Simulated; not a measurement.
# Slab bands of arsenene, 6 layers

Aim: the slab bands of arsenene, 6 layers, with their weight on the outer layers.

Method: plane-wave DFT, PBE-D3(BJ), built-in PAW, in the first sound run; inputs show where later runs differ.

## (1) The starting structure

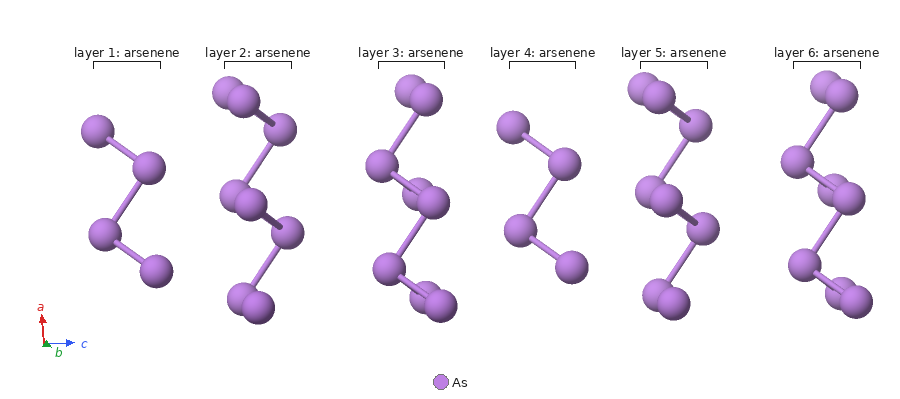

The cell as given, from the side, with the c axis across the page (arsenic purple). 2×1×1 cells are drawn. Bonds to atoms that aren't drawn are left out. Some periodic images of atoms are drawn too.

The cell holds 12 atoms: 12 As. Its edges and angles: a = 3.610 Å, b = 3.610 Å, c = 41.400 Å, α = 90.0°, β = 90.0°, γ = 120.0°. Regions: layer 1: arsenene, 2 atoms (2 As); layer 2: arsenene, 2 atoms (2 As); layer 3: arsenene, 2 atoms (2 As); layer 4: arsenene, 2 atoms (2 As); layer 5: arsenene, 2 atoms (2 As); layer 6: arsenene, 2 atoms (2 As). Vacuum lies along c.

## (2) Relaxing the slab

The structure is relaxed first, because levels and dipoles at a surface follow the positions of the outer atoms.

The input, input.yaml:

```yaml
crystal:
  lattice:
    - [3.61, 0.0, 0.0]
    - [-1.805, 3.1263517077, 0.0]
    - [0.0, 0.0, 41.4]
  atoms:
    - { symbol: As, position: [0.6666666667, 0.3333333333, 0.2173913043] }
    - { symbol: As, position: [0.3333333333, 0.6666666667, 0.2512077295] }
    - { symbol: As, position: [0.0, 0.0, 0.3236714976] }
    - { symbol: As, position: [0.6666666667, 0.3333333333, 0.3574879227] }
    - { symbol: As, position: [0.3333333333, 0.6666666667, 0.4299516908] }
    - { symbol: As, position: [0.0, 0.0, 0.4637681159] }
    - { symbol: As, position: [0.6666666667, 0.3333333333, 0.5362318841] }
    - { symbol: As, position: [0.3333333333, 0.6666666667, 0.5700483092] }
    - { symbol: As, position: [0.0, 0.0, 0.6425120773] }
    - { symbol: As, position: [0.6666666667, 0.3333333333, 0.6763285024] }
    - { symbol: As, position: [0.3333333333, 0.6666666667, 0.7487922705] }
    - { symbol: As, position: [0.0, 0.0, 0.7826086957] }
kpoints:
  mp_grid: { grid: [12, 12, 1] }
hamiltonian:
  xc: pbe
  dispersion: d3bj
scf:
  occupations: { method: fermi_dirac, width: 0.1 }
  convergence: { dr2_threshold: 1.0e-08 }
efield:
  axis: 3
  dipole_correction: true
  ramp_position: 0.97
  ramp_width: 0.06
relax:
  f_tol: 0.01
  max_steps: 60
output:
  write_potential: true
  write_density: true
  volumetric_format: npy
```

Started as:

```sh
dft run input.yaml --threads 8 --pin off --max-ram 12288MiB --backend cpu --events-out ev --progress --plain --runs-dir out
```

Numbers of over 12 decimals in the logs are rounded to 6 here.

The program printed:

```text
Engine: dft, x86_64-unknown-linux-gnu
Pseudopotentials: kind: paw
Pseudopotential: As, paw, valence charge 15, recommended cutoff 420 eV (normal), As.paw
Functional definition: PBE
  parameter kappa = 0.804
  parameter beta = 0.066725
  exchange = pbe_x(kappa = kappa, mu = beta*pi^2/3)
  correlation = pbe_c(beta = beta)
Crystal: 12 atoms, lattice volume = 467.246 Å³
Basis set: ecut = 420 eV, 9031 PW (Γ), exchange–correlation on 50×50×576 points (8 copies of the dense FFT grid, shifted against one another)
Bands: 108, of which v1, the nominal top of the filled ones, is band 90 counted from 1 (89 counted from 0)
Symmetry: 6 space group operations
k-points: 19 of 144 (time reversal used)
Non-local potential: As, projectors of the file, l = 0: 2, l = 1: 2, l = 2: 3, l = 3: 1
PAW form: soft (Blöchl's): semilocal exchange-correlation on the pseudo side does not see the compensation charge
PAW one-centre angular grid: As, 590 points (default); XC on 64 Gauss nodes
Initial density: superposition of atomic densities (neutral atoms: chi_scale 0, normalization atom), corrected by the library's trained network
Initial wavefunctions: pseudopotential atomic-orbital guess
Functional: x = pbe(κ = 0.804, μ = 0.219515), c = pbe(β = 0.066725)
SCF iter   1: F=—  HF=-58277.419794 eV  |F-HF|=—  |Δ(HF+E_count)|=         —  Δρ=1.22e-3  dr2=2.02e-2  ethr=1.77e-3  p=0.000 e·Å  D=4.18e-14 V/Å  ΔV_dip=-0.00 eV  dr2_dipole=8.22e-8  V_vac-E_F(+/−)=4.18/4.18 eV  ⟨swp⟩=5.9  Hψ=7472  notcnv=0  defer=3
efield: sawtooth ramp at fractional position 0.9700 (set: `efield.ramp_position`, or a place that a band, a saddle search or an elastic batch's reference lends), width 0.0600; the density the first Hamiltonian is built on has a dipole p = 0.000 e·Å; the dipole correction subtracts the counter field D = 4.18e-14 V/Å, which shifts the + side's vacuum level by -0.00 eV against the − side's; the planar-averaged density in the ramp window peaks in size at 9.0e-6 e/Å³
preconditioner: auto → LDOS  [metal: Δε(μ)=0.092 eV  Ē_g=8.826 eV  σ=0.100 eV  W_gap=0.23  n_scr=120 (ndim 8)  ℏωp=13.3 eV  f_vac=0.367  D(μ)=1.33/eV (n_scr^D=8)  β→1.0]
SCF iter   2: F=—  HF=-58277.423647 eV  |F-HF|=—  |Δ(HF+E_count)|=   3.85e-3  Δρ=8.30e-4  dr2=2.64e-2  ethr=1.12e-5  p=0.000 e·Å  D=1.71e-5 V/Å  ΔV_dip=-0.00 eV  dr2_dipole=1.71e-7  V_vac-E_F(+/−)=4.36/4.36 eV  ⟨swp⟩=2.0  Hψ=4096  notcnv=0  defer=3
SCF iter   3: F=—  HF=-58277.423235 eV  |F-HF|=—  |Δ(HF+E_count)|=   4.11e-4  Δρ=8.99e-4  dr2=3.29e-2  ethr=1.12e-5  p=-0.000 e·Å  D=-1.40e-5 V/Å  ΔV_dip=0.00 eV  dr2_dipole=1.15e-8  V_vac-E_F(+/−)=4.21/4.21 eV  ⟨swp⟩=3.0  Hψ=3938  notcnv=0  defer=3
SCF iter   4: F=—  HF=-58277.419912 eV  |F-HF|=—  |Δ(HF+E_count)|=   3.32e-3  Δρ=3.39e-4  dr2=4.12e-3  ethr=1.12e-5  p=-0.000 e·Å  D=-1.44e-6 V/Å  ΔV_dip=0.00 eV  dr2_dipole=4.15e-10  V_vac-E_F(+/−)=4.25/4.25 eV  ⟨swp⟩=2.0  Hψ=2182  notcnv=0  defer=3
SCF iter   5: F=—  HF=-58277.419343 eV  |F-HF|=—  |Δ(HF+E_count)|=   5.70e-4  Δρ=7.20e-5  dr2=1.81e-4  ethr=2.29e-6  p=-0.000 e·Å  D=-2.21e-6 V/Å  ΔV_dip=0.00 eV  dr2_dipole=8.72e-10  V_vac-E_F(+/−)=4.27/4.27 eV  ⟨swp⟩=2.0  Hψ=2213  notcnv=0  defer=3
SCF iter   6: F=—  HF=-58277.419321 eV  |F-HF|=—  |Δ(HF+E_count)|=   2.13e-5  Δρ=1.39e-5  dr2=6.31e-6  ethr=1.01e-7  p=0.000 e·Å  D=5.82e-6 V/Å  ΔV_dip=-0.00 eV  dr2_dipole=1.13e-8  V_vac-E_F(+/−)=4.27/4.27 eV  ⟨swp⟩=2.0  Hψ=2318  notcnv=0  defer=3
SCF iter   7: F=—  HF=-58277.419406 eV  |F-HF|=—  |Δ(HF+E_count)|=   8.42e-5  Δρ=4.68e-6  dr2=2.11e-7  ethr=3.50e-9  p=-0.000 e·Å  D=-2.93e-6 V/Å  ΔV_dip=0.00 eV  dr2_dipole=2.04e-9  V_vac-E_F(+/−)=4.27/4.27 eV  ⟨swp⟩=2.1  Hψ=2623  notcnv=0  defer=3
SCF iter   8: F=—  HF=-58277.419406 eV  |F-HF|=—  |Δ(HF+E_count)|=   1.19e-8  Δρ=1.75e-6  dr2=4.01e-8  ethr=1.17e-10  p=0.000 e·Å  D=3.25e-6 V/Å  ΔV_dip=-0.00 eV  dr2_dipole=2.13e-9  V_vac-E_F(+/−)=4.27/4.27 eV  ⟨swp⟩=2.0  Hψ=3530  notcnv=0  defer=3
SCF iter   9: F=—  HF=-58277.419406 eV  |F-HF|=—  |Δ(HF+E_count)|=   8.19e-9  Δρ=1.01e-6  dr2=3.16e-8  ethr=5.56e-12  p=-0.000 e·Å  D=-3.45e-6 V/Å  ΔV_dip=0.00 eV  dr2_dipole=2.41e-9  V_vac-E_F(+/−)=4.27/4.27 eV  ⟨swp⟩=8.1  Hψ=11422  notcnv=0
SCF iter  10: F=-58277.419406 eV  HF=-58277.419406 eV  |F-HF|=2.98e-10  |Δ(HF+E_count)|=   2.58e-9  Δρ=2.99e-7  dr2=4.55e-10  ethr=5.56e-12  p=-0.000 e·Å  D=-1.81e-7 V/Å  ΔV_dip=0.00 eV  dr2_dipole=5.65e-12  V_vac-E_F(+/−)=4.27/4.27 eV  ⟨swp⟩=6.3  Hψ=10901  notcnv=0
SCF 1 converged in 10 iterations: F = -58277.419406 eV  dr2 = 4.55e-10
  greatest PAW one-centre occupation: 0.999 electrons in one spin orbital (limit 2), on the As atom at site 2 (counted from 0), in its partial waves of l = 2
relax step   1: F+E_penalty+E_count = -58277.41940560 eV  Δ(F+E_penalty+E_count) = +0.000e0 eV  max|allowed force component| = 2.967e-1 eV/Å  Δτ_max = 0.0000 Å  (10 SCF iters, accepted)
Initial density: handed on by an earlier stage of this run
Initial wavefunctions: those handed on with the density
iter 1 solved again at ethr=4.58e-5 eV; its pass at ethr=3.10e-3 eV (dr2=8.24e-2 eV) is discarded
SCF iter   1: F=—  HF=-58277.461143 eV  |F-HF|=—  |Δ(HF+E_count)|=         —  Δρ=6.45e-3  dr2=8.26e-2  ethr=4.58e-5  p=-0.000 e·Å  D=-1.81e-7 V/Å  ΔV_dip=0.00 eV  dr2_dipole=1.07e-11  V_vac-E_F(+/−)=4.22/4.22 eV  ⟨swp⟩=1.3  Hψ=6996  notcnv=0  defer=7
efield: sawtooth ramp at fractional position 0.9700 (set: `efield.ramp_position`, or a place that a band, a saddle search or an elastic batch's reference lends), width 0.0600; the density the first Hamiltonian is built on has a dipole p = -0.000 e·Å; the dipole correction subtracts the counter field D = -1.81e-7 V/Å, which shifts the + side's vacuum level by +0.00 eV against the − side's; the planar-averaged density in the ramp window peaks in size at 5.8e-8 e/Å³
preconditioner: auto → LDOS  [metal: Δε(μ)=0.147 eV  Ē_g=8.946 eV  σ=0.100 eV  W_gap=0.35  n_scr=120 (ndim 8)  ℏωp=13.3 eV  f_vac=0.376  D(μ)=1.42/eV (n_scr^D=8)  β→1.0]
SCF iter   2: F=—  HF=-58277.477245 eV  |F-HF|=—  |Δ(HF+E_count)|=   1.61e-2  Δρ=1.37e-3  dr2=4.92e-2  ethr=4.58e-5  p=-0.000 e·Å  D=-1.85e-6 V/Å  ΔV_dip=0.00 eV  dr2_dipole=1.14e-8  V_vac-E_F(+/−)=4.17/4.17 eV  ⟨swp⟩=2.0  Hψ=2862  notcnv=0  defer=7
SCF iter   3: F=—  HF=-58277.477975 eV  |F-HF|=—  |Δ(HF+E_count)|=   7.30e-4  Δρ=1.36e-3  dr2=7.31e-2  ethr=2.73e-5  p=0.000 e·Å  D=2.34e-6 V/Å  ΔV_dip=-0.00 eV  dr2_dipole=5.92e-9  V_vac-E_F(+/−)=4.35/4.36 eV  ⟨swp⟩=2.0  Hψ=2820  notcnv=0  defer=7
[...]
relax step  10: F+E_penalty+E_count = -58277.76922248 eV  Δ(F+E_penalty+E_count) = +8.434e-3 eV  max|allowed force component| = 5.033e-1 eV/Å  Δτ_max = 0.1981 Å  (8 SCF iters, rejected (line search))
relax step  11: F+E_penalty+E_count = -58277.78699045 eV  Δ(F+E_penalty+E_count) = -9.334e-3 eV  max|allowed force component| = 1.521e-2 eV/Å  Δτ_max = 0.0953 Å  (8 SCF iters, accepted)
relax step  12: F+E_penalty+E_count = -58277.79271424 eV  Δ(F+E_penalty+E_count) = -5.724e-3 eV  max|allowed force component| = 7.982e-3 eV/Å  Δτ_max = 0.0966 Å  (8 SCF iters, accepted)
SCF iter   1: F=—  HF=-58277.791754 eV  |F-HF|=—  |Δ(HF+E_count)|=         —  Δρ=3.12e-3  dr2=1.88e-2  ethr=1.01e-4  p=-0.000 e·Å  D=-3.64e-8 V/Å  ΔV_dip=0.00 eV  dr2_dipole=1.18e-11  V_vac-E_F(+/−)=4.20/4.20 eV  ⟨swp⟩=4.6  Hψ=4983  notcnv=0  defer=42
efield: sawtooth ramp at fractional position 0.9700 (set: `efield.ramp_position`, or a place that a band, a saddle search or an elastic batch's reference lends), width 0.0600; the density the first Hamiltonian is built on has a dipole p = -0.000 e·Å; the dipole correction subtracts the counter field D = -3.64e-8 V/Å, which shifts the + side's vacuum level by +0.00 eV against the − side's; the planar-averaged density in the ramp window peaks in size at 2.0e-8 e/Å³
preconditioner: auto → LDOS  [metal: Δε(μ)=0.027 eV  Ē_g=9.324 eV  σ=0.100 eV  W_gap=0.07  n_scr=120 (ndim 8)  ℏωp=13.3 eV  f_vac=0.451  D(μ)=2.67/eV (n_scr^D=12)  β→1.0]
SCF iter   2: F=—  HF=-58277.794216 eV  |F-HF|=—  |Δ(HF+E_count)|=   2.46e-3  Δρ=3.68e-4  dr2=9.46e-4  ethr=1.04e-5  p=-0.000 e·Å  D=-3.74e-6 V/Å  ΔV_dip=0.00 eV  dr2_dipole=2.65e-9  V_vac-E_F(+/−)=4.18/4.18 eV  ⟨swp⟩=2.0  Hψ=2914  notcnv=0  defer=42
SCF iter   3: F=—  HF=-58277.794027 eV  |F-HF|=—  |Δ(HF+E_count)|=   1.90e-4  Δρ=1.42e-4  dr2=4.83e-4  ethr=5.25e-7  p=0.000 e·Å  D=4.29e-6 V/Å  ΔV_dip=-0.00 eV  dr2_dipole=1.23e-9  V_vac-E_F(+/−)=4.21/4.21 eV  ⟨swp⟩=2.1  Hψ=3530  notcnv=0  defer=42
SCF iter   4: F=—  HF=-58277.793954 eV  |F-HF|=—  |Δ(HF+E_count)|=   7.30e-5  Δρ=6.51e-5  dr2=2.74e-5  ethr=2.68e-7  p=-0.000 e·Å  D=-1.41e-6 V/Å  ΔV_dip=0.00 eV  dr2_dipole=1.17e-9  V_vac-E_F(+/−)=4.20/4.20 eV  ⟨swp⟩=2.0  Hψ=2397  notcnv=0  defer=42
SCF iter   5: F=—  HF=-58277.793948 eV  |F-HF|=—  |Δ(HF+E_count)|=   5.95e-6  Δρ=2.32e-5  dr2=2.29e-6  ethr=1.52e-8  p=0.000 e·Å  D=1.58e-7 V/Å  ΔV_dip=-0.00 eV  dr2_dipole=2.86e-13  V_vac-E_F(+/−)=4.20/4.20 eV  ⟨swp⟩=2.0  Hψ=2891  notcnv=0  defer=42
SCF iter   6: F=—  HF=-58277.794038 eV  |F-HF|=—  |Δ(HF+E_count)|=   9.03e-5  Δρ=5.90e-6  dr2=2.47e-7  ethr=1.27e-9  p=-0.000 e·Å  D=-3.02e-7 V/Å  ΔV_dip=0.00 eV  dr2_dipole=5.77e-11  V_vac-E_F(+/−)=4.20/4.20 eV  ⟨swp⟩=2.0  Hψ=2729  notcnv=0  defer=42
SCF iter   7: F=—  HF=-58277.794038 eV  |F-HF|=—  |Δ(HF+E_count)|=   6.44e-9  Δρ=1.17e-6  dr2=1.21e-8  ethr=1.37e-10  p=0.000 e·Å  D=1.17e-7 V/Å  ΔV_dip=-0.00 eV  dr2_dipole=1.84e-12  V_vac-E_F(+/−)=4.20/4.20 eV  ⟨swp⟩=2.0  Hψ=3339  notcnv=0  defer=42
SCF iter   8: F=-58277.794038 eV  HF=-58277.794038 eV  |F-HF|=7.35e-10  |Δ(HF+E_count)|=   7.84e-9  Δρ=2.20e-7  dr2=3.34e-10  ethr=5.56e-12  p=-0.000 e·Å  D=-2.49e-8 V/Å  ΔV_dip=0.00 eV  dr2_dipole=7.07e-13  V_vac-E_F(+/−)=4.20/4.20 eV  ⟨swp⟩=8.1  Hψ=11526  notcnv=0
SCF 13 converged in 8 iterations: F = -58277.794038 eV  dr2 = 3.34e-10
  greatest PAW one-centre occupation: 0.999 electrons in one spin orbital (limit 2), on the As atom at site 5 (counted from 0), in its partial waves of l = 2
relax step  13: F+E_penalty+E_count = -58277.79403807 eV  Δ(F+E_penalty+E_count) = -1.324e-3 eV  max|allowed force component| = 3.126e-3 eV/Å  Δτ_max = 0.0794 Å  (8 SCF iters, accepted)
NSCF: frozen V_eff on 19 k-points
the band table was solved once a step of the walk had ended and its energy, with any forces and stress, was formed, with the checks that follow a solve (8809 applications of the Hamiltonian). They found nothing against the state; the energy, forces and stress were not computed again (output.eigenvalues in the input reference)
WARN: The output density's exchange-correlation potential varies sharply where the density is thin. Do not read a vacuum level from v_tot or v_xc, or from such a field of the output density. On a cell that repeats whose density bears no net charge and no dipole along the vacuum's axis use v_es (v_loc + v_h of the components); under efield.dipole_correction with no amplitude use v_es + v_field, which holds any externa [...]
SCF converged after 8 iterations
Free energy (F): -58277.794038 eV
Harris-Foulkes:  -58277.794038 eV  (|F-HF|=7.35e-10)
Internal energy: -58277.708224 eV  (E = F + TS)
E sigma→0 (E₀):  -58277.751131 eV
Entropy (-TS):   -0.085814 eV (-7.151 meV/atom)
Fermi energy:    4.136305 eV
Dipole field:    D = 0.000001 V/Å  (p = 0.000002 e·Å, saw-weighted, corrected)
Work function:   Φ+ = 4.1979 eV   Φ− = 4.1979 eV
Levels:          The Fermi level and band energies are counted from a zero that moves with the ramp; work functions are not
--- Per-component energies (eV) ---
  E_band       = -4010.608683
  E_kinetic    = 1236.870029
  E_local      = -417195.988536  (includes V_loc(G=0)·N_el)
  E_nonlocal   = -8048.295634
  E_hartree    = 209077.442902
  E_xc         = -953.929450
  E_vxc        = -954.670999  (∫ρ·V_xc dr)
  E_paw        = -22014.779527  (= ΣΔE_a)
  E_vpaw       = 2796.597477  (= ΣTr[D̂ρ^β])
  E_aug_tail   = 0.000072  (compensation charges beyond the density's cutoff)
  E_efield     = 0.000000  (sawtooth field / dipole correction)
  E_vefield    = 0.000000  (∫n·V_field dr)
  E_ewald      = 179625.674932
  E_disp       = -4.703013  (pairwise vdW)
  E_smearing   = -0.085814  (= −TS)
  E_closure    = 0.000000  (closes the sum)
  Σ components = -58277.794038   (vs F -58277.794038, Δ=0.00e0)
--- Forces (eV/Å), atoms counted from 1 ---
  atom   1  As     0.00000000     0.00000000    -0.00007886
  atom   2  As     0.00000000     0.00000000    -0.00056349
  atom   3  As     0.00000000    -0.00000000    -0.00156523
  atom   4  As     0.00000000     0.00000000    -0.00110791
  atom   5  As    -0.00000000    -0.00000000     0.00312550
  atom   6  As    -0.00000000     0.00000000     0.00003964
  atom   7  As     0.00000000    -0.00000000    -0.00004047
  atom   8  As     0.00000000     0.00000000    -0.00312213
  atom   9  As     0.00000000    -0.00000000     0.00110533
  atom  10  As     0.00000000     0.00000000     0.00156266
  atom  11  As     0.00000000    -0.00000000     0.00057193
  atom  12  As    -0.00000000     0.00000000     0.00007276
  max |Σ_I F_I| component: 2.60e-7 eV/Å
--- Band table (eV; the first three rows and the last of 19) ---
  k-point 0: bands = [... 86 lower, 2.8519, 3.4410, 4.0913, 4.5141, 4.5837, 5.3665, 5.3665, 5.6547, ... 14 higher]
  k-point 1: bands = [... 86 lower, 3.2130, 3.9382, 4.2915, 4.6607, 5.0236, 5.4802, 5.5609, 5.5762, ... 14 higher]
  k-point 2: bands = [... 86 lower, 2.9558, 3.1588, 3.5957, 4.1480, 4.9537, 5.4568, 5.5023, 5.8636, ... 14 higher]
  k-point 18: bands = [... 86 lower, 0.9797, 1.4703, 1.4933, 1.4933, 4.7513, 4.7513, 4.8658, 5.4816, ... 14 higher]
--- Relaxed structure (13 steps of the walk, 12 accepted, 0 SCFs on fresh bases) ---
  F+E_penalty+E_count = -58277.79403807 eV   max|allowed force component| = 3.126e-3 eV/Å
  atoms:
    - { symbol: As, position: [0.666667, 0.333333, 0.261270] }
    - { symbol: As, position: [0.333333, 0.666667, 0.294383] }
    - { symbol: As, position: [0, 0, 0.350810] }
    - { symbol: As, position: [0.666667, 0.333333, 0.383654] }
    - { symbol: As, position: [0.333333, 0.666667, 0.439286] }
    - { symbol: As, position: [0, 0, 0.472273] }
    - { symbol: As, position: [0.666667, 0.333333, 0.527727] }
    - { symbol: As, position: [0.333333, 0.666667, 0.560714] }
    - { symbol: As, position: [0, 0, 0.616346] }
    - { symbol: As, position: [0.666667, 0.333333, 0.649190] }
    - { symbol: As, position: [0.333333, 0.666667, 0.705617] }
    - { symbol: As, position: [0, 0, 0.738730] }
```

Wall time 3.3 min (8 threads of Intel Xeon at 2.70GHz, shared host); peak memory 2.4 GiB.

Relaxation path:

```
step  energy less that of the first step (eV)  largest force component (eV/Å)
   1                                   0.0000                          0.2967
   2                                  -0.0499                          0.2238
   3                                  -0.1034                          0.0728
   4                                  -0.1493                          0.0527
   5                                  -0.1934                          0.0454
   6                                  -0.2361                          0.0447
   7                                  -0.2810                          0.0428
   8                                  -0.3264                          0.0400
   9                                  -0.3582                          0.0704
  10                                  -0.3498                          0.5033
  11                                  -0.3676                          0.0152
  12                                  -0.3733                          0.0080
  13                                  -0.3746                          0.0031
```

Relaxation step 10 was tried and not accepted.

Forces are held to the 6 operations that the run works with; a distortion that breaks them can't arise in this run.

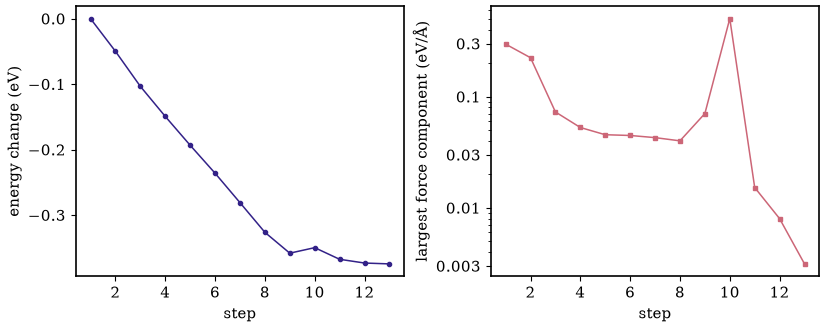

Energy and largest force along the relaxation.

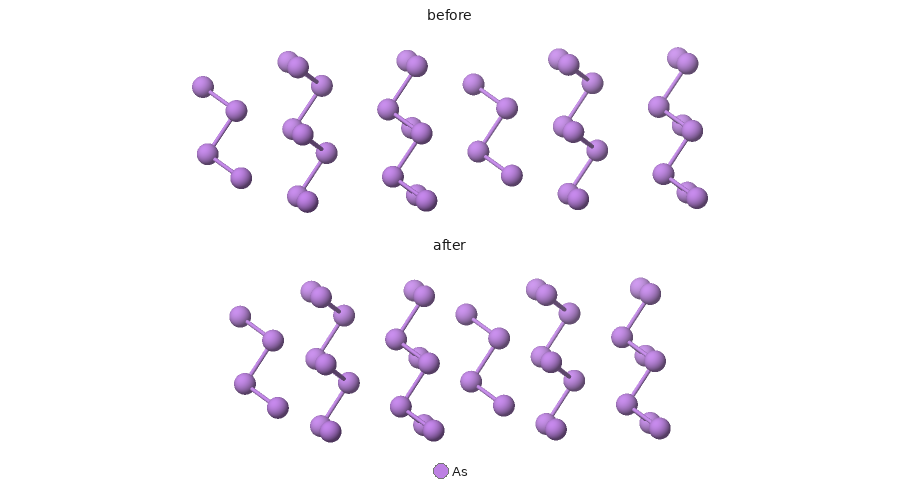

Before and after, at one scale. Bonds to atoms that aren't drawn are left out.

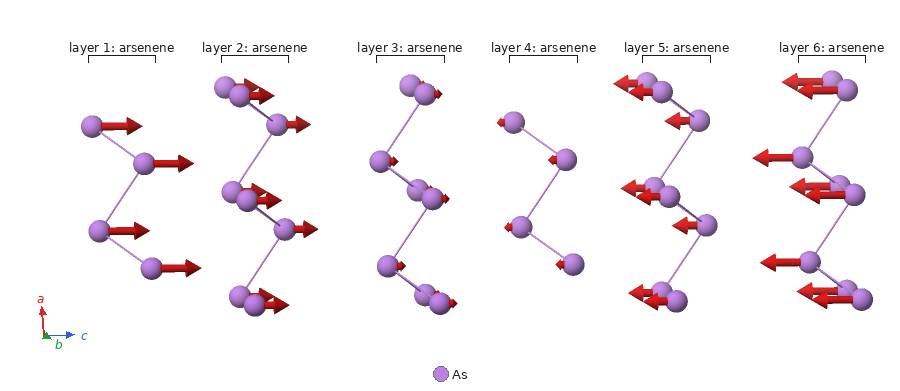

Displacements in the relaxation, scaled; the longest in the cell stands for 1.82 Å. Bonds to atoms that aren't drawn are left out. 2×1×1 cells are drawn. Some periodic images of atoms are drawn too.

The atoms that moved most (Å):

```
atom     dx     dy      dz  length
As12  0.000  0.000  -1.817   1.817
 As1  0.000  0.000   1.817   1.817
As11  0.000  0.000  -1.787   1.787
 As2  0.000  0.000   1.787   1.787
 As3  0.000  0.000   1.124   1.124
As10  0.000  0.000  -1.124   1.124
 As4  0.000  0.000   1.083   1.083
 As9  0.000  0.000  -1.083   1.083
```

The relaxed structure:

```cif
data_structure
_symmetry_space_group_name_H-M 'P 1'
_symmetry_Int_Tables_number 1
_cell_length_a 3.6100
_cell_length_b 3.6100
_cell_length_c 41.4000
_cell_angle_alpha 90.000
_cell_angle_beta 90.000
_cell_angle_gamma 120.000
_cell_volume 467.25
loop_
_atom_site_label
_atom_site_type_symbol
_atom_site_fract_x
_atom_site_fract_y
_atom_site_fract_z
_atom_site_occupancy
As1 As 0.66667 0.33333 0.26127 1
As2 As 0.33333 0.66667 0.29438 1
As3 As 0.00000 0.00000 0.35081 1
As4 As 0.66667 0.33333 0.38365 1
As5 As 0.33333 0.66667 0.43929 1
As6 As 0.00000 0.00000 0.47227 1
As7 As 0.66667 0.33333 0.52773 1
As8 As 0.33333 0.66667 0.56071 1
As9 As 0.00000 0.00000 0.61635 1
As10 As 0.66667 0.33333 0.64919 1
As11 As 0.33333 0.66667 0.70562 1
As12 As 0.00000 0.00000 0.73873 1
```

This step gave:

* energy at zero smearing: -58277.7511 eV
* work function, upper face: 4.198 eV

The relaxation took 13 steps and lowered the energy by 0.37 eV; the largest force on the free atoms ends at 0.0031 eV/Å.

The work function of the upper face is 4.20 eV.

(Continued in part 2 of 3.)

[Logs are printed without paths, hosts, clocks, repeated set-up lines and the standing remarks that a program may print on its own settings, such as how far it seeks lower states.]

[Hosts, paths, dates, database ids (printed as entryN), source tags and the programs' standing remarks are cut or masked in the printed files.]

[Maps of the electrostatic potential energy from the program leave out the sawtooth potential of an applied field or a dipole correction, so their vacuum need not be flat; planar profiles and work functions include it.]
